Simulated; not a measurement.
# C2H5NSi: vertical energies of changing the electron count, by script

What does it cost to change the electron count of C2H5NSi? The task is vertical energies of changing the electron count, for C2H5NSi.

Computed with the Python package of the program. Level of theory: PBE0/def2-SVPD.

## (1) The system

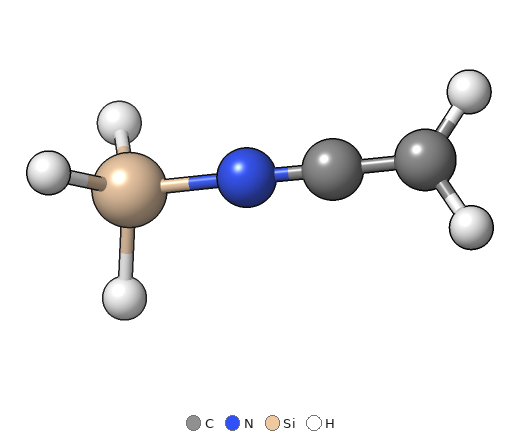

The starting structure, viewed from a chosen angle; carbon grey, nitrogen blue, silicon light orange, hydrogen white.

The script holds or builds the structure itself.

## (2) Script

ip_c2h5nsi.py

```python
# -*- coding: utf-8 -*-
"""Vertical ionisation energy and electron affinity of C2H5NSi."""

import dft as az


def energy(molecule, charge=0, unpaired=0):
    calc = (
        molecule.calculation()
        .basis(gaussian="def2-SVPD")
        .functional("pbe0")
    )
    if charge:
        calc = calc.charge(charge)
    if unpaired:
        calc = calc.spin("collinear", total=unpaired)
    report = calc.run().report
    if report["published_state_doubts"]:
        print("  doubts:", report["published_state_doubts"])
    return report["free_energy_ev"]


def main():
    geometry_ang = [
        ("C", [0.2685, 2.0107, -0.9789]),
        ("C", [0.2112, 0.8434, -0.5277]),
        ("N", [0.181, -0.2452, -0.1245]),
        ("Si", [-0.1303, -1.6551, 0.7998]),
        ("H", [-0.3709, 2.303, -1.8769]),
        ("H", [0.8266, 2.8343, -0.5224]),
        ("H", [0.7254, -2.7746, 0.42]),
        ("H", [-1.5738, -2.0118, 0.5026]),
        ("H", [-0.0491, -1.351, 2.2909]),
    ]
    c2h5nsi = az.Crystal.molecule()
    for symbol, xyz in geometry_ang:
        c2h5nsi = c2h5nsi.atom(symbol, xyz)

    # delta-SCF style differences, no relaxation
    parent = energy(c2h5nsi, 0, 0)
    cation = energy(c2h5nsi, 1, 1)
    print(f"E(N)   = {parent:.5f} eV")
    print(f"E(N-1) = {cation:.5f} eV  (1 unpaired)")
    print(f"vertical ionisation energy {cation - parent:.3f} eV")
    anion = energy(c2h5nsi, -1, 1)
    print(f"E(N+1) = {anion:.5f} eV  (1 unpaired)")
    print(f"vertical electron affinity {parent - anion:.3f} eV" + ("" if anion < parent else " (unbound in this basis)"))
    print(f"fundamental gap IP - EA = {cation + anion - 2 * parent:.3f} eV")


if __name__ == "__main__":
    main()
```

## (3) What the engine is handed

The package turns the script's settings into the engine's input (first run):

```yaml
crystal:
  periodic: [false, false, false]
  atoms:
    - { symbol: C, position_ang: [0.2685, 2.0107, -0.9789] }
    - { symbol: C, position_ang: [0.2112, 0.8434, -0.5277] }
    - { symbol: "N", position_ang: [0.181, -0.2452, -0.1245] }
    - { symbol: Si, position_ang: [-0.1303, -1.6551, 0.7998] }
    - { symbol: H, position_ang: [-0.3709, 2.303, -1.8769] }
    - { symbol: H, position_ang: [0.8266, 2.8343, -0.5224] }
    - { symbol: H, position_ang: [0.7254, -2.7746, 0.42] }
    - { symbol: H, position_ang: [-1.5738, -2.0118, 0.5026] }
    - { symbol: H, position_ang: [-0.0491, -1.351, 2.2909] }
basis:
  gaussian:
    orbitals: def2-SVPD
hamiltonian:
  xc: pbe0
```

## (4) The run

On the command line:

```bash
$ python ip_c2h5nsi.py
```

Log:

```text
E(N)   = -11508.88598 eV
E(N-1) = -11500.61017 eV  (1 unpaired)
vertical ionisation energy 8.276 eV
E(N+1) = -11507.77868 eV  (1 unpaired)
vertical electron affinity -1.107 eV (unbound in this basis)
fundamental gap IP - EA = 9.383 eV
```

Wall time 25 s (1 thread of Arm Neoverse V1, shared host); peak memory 0.38 GiB.

## (5) What changed from run to run

The engine's inputs for the other runs:

Run 2, against run 1:

```diff
@@ -17,0 +18,4 @@
+magnetization:
+  spin_polarized: true
+  initial_magnetization: 1.0
+total_charge: 1.0
```

Run 3, against run 1:

```diff
@@ -17,0 +18,4 @@
+magnetization:
+  spin_polarized: true
+  initial_magnetization: 1.0
+total_charge: -1.0
```

## (6) The engine's runs

One row for each of the 3 runs:

| run | system | unpaired or total moment | energy (eV) | <S²> | SCF cycles | CPU time (s) |
| --- | --- | --- | --- | --- | --- | --- |
| 1 | C2H5NSi | not set | -11508.8860 | 0.00 | 16 | 3.1 |
| 2 | C2H5NSi, charge +1 | 1 | -11500.6102 | 0.77 | 21 | 6.3 |
| 3 | C2H5NSi, charge -1 | 1 | -11507.7787 | 0.76 | 52 | 15 |

Totals carry meaning only in balanced differences at one level of theory.

## (7) Outcome

| quantity | value |
| --- | --- |
| vertical ionisation energy | 8.276 eV |
| vertical electron affinity | -1.107 eV |
| runs compared | 3 |

The ionisation energy is a difference of two total energies at the neutral geometry. The added electron isn't bound in this basis, so the negative affinity reflects the basis as much as the molecule. At this unrelaxed geometry removing an electron costs 8.28 eV and an added one is unbound in this basis (by 1.11 eV). What to keep in mind:
- The geometry is a force-field or estimated start, not a minimum of this method, and the basis set is short of its limit. All parts are taken at fixed geometry, without zero-point energy. At an unrelaxed start these energies can be a whole eV from those at the minimum, and a small affinity can change sign.
- A negative electron affinity means that the anion is unbound here; its size hangs on the basis and tends to about zero as the basis grows, and so does its part in any gap built on it.
